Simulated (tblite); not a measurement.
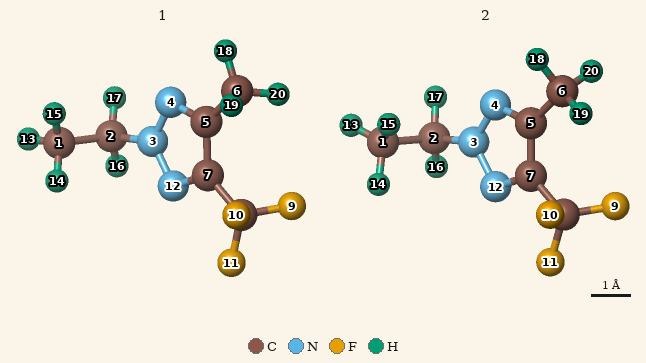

Two geometries of C6H8F3N3, drawn at one scale. One is the start of a relaxation, the other its converged end. The picture is a ball-and-stick view, seen at a tilt.

Computed with tblite 0.8.0, GFN2-xTB geometry optimisation, gas phase. 

Q: Which of the two is the end point?

A: Structure 1 is the relaxed one. Over 105 geometry steps the energy falls by 0.899 eV. The largest moves after the best rigid fit, 0.76 Å, are those of H atoms. Largest moves by element: H 0.76 Å, F 0.28 Å, C 0.15 Å, N 0.09 Å. Among the contacts that change: C–F 1.380 → 1.333 Å, N–N 1.348 → 1.302 Å, C–H 1.130 → 1.086 Å, C–F 1.386 → 1.349 Å. Among the angles between lasting bonds that change: N–N–N 106.8° → 115.0°, N–C–H 114.9° → 107.4°, C–C–F 106.3° → 113.5°. Groups turn about C–C by about 40°.
